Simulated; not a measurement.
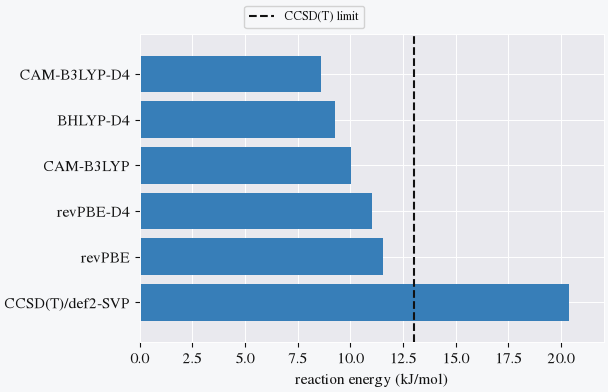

Electronic reaction energy of SiCl₂F₂ (F[Si](F)(Cl)Cl) + BGeSiH₅O ([GeH3][SiH]1BO1) → GeSiH₃Cl₂F (F[Si](Cl)(Cl)[GeH3]) + BSiH₂OF (F[SiH]1BO1) (SMILES in brackets) at several levels (functionals in def2-TZVPP unless a basis is named), isolated molecules at PBE0-D4 triple-zeta geometries, minima by their frequencies, no zero-point or thermal terms. The line is frozen-core CCSD(T) at the basis limit (MP2 extrapolated from triple and quadruple zeta, plus CCSD(T) less MP2 in a smaller set). No dispersion term is added to CAM-B3LYP and revPBE. The distance of CCSD(T)/def2-SVP to the limit includes basis error.

> Which level comes closest to the line (CCSD(T) limit), and which misses most?

Closest revPBE (11.5 kJ/mol), against 13.0 kJ/mol; farthest CCSD(T)/def2-SVP (20.4 kJ/mol).

> Give the values.

| level | kJ/mol | less CCSD(T) limit |
| --- | --- | --- |
| CAM-B3LYP-D4 | 8.6 | −4.4 |
| BHLYP-D4 | 9.3 | −3.7 |
| CAM-B3LYP | 10.0 | −3.0 |
| revPBE-D4 | 11.0 | −2.0 |
| revPBE | 11.5 | −1.5 |
| CCSD(T)/def2-SVP | 20.4 | 7.4 |
| CCSD(T) limit | 13.0 | 0.0 |

Note: no scalar relativity up to krypton; outer-core shells are correlated without core-valence functions, which makes the correlated values less sure.
